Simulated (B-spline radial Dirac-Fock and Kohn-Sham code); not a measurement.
Neutral darmstadtium, P1 (6s) edge at 124.2 eV (a computed orbital energy). Computed with a radial B-spline solver: the first Born approximation on oscillator strengths in a Dirac–Hartree–Slater potential with a Latter tail, continuum alone (no white lines or fine structure).

What should this plot look like? Energy-differential cross section of an inner-shell edge in electron energy loss, for the beam voltage and collection angle in the key.

The spectrum shows a saw-tooth edge that is largest at threshold: 380 b/eV just above threshold, 380 b/eV at most and 9.1 b/eV 300 eV higher, for 80 kV, 50 mrad. Integrated over the first 100 eV that is 19100 b.

The computed plot:

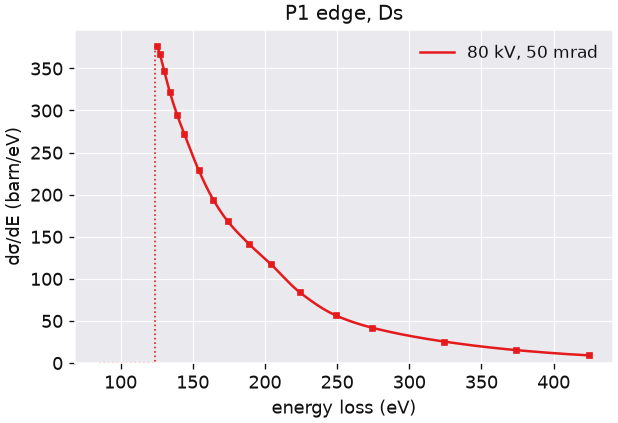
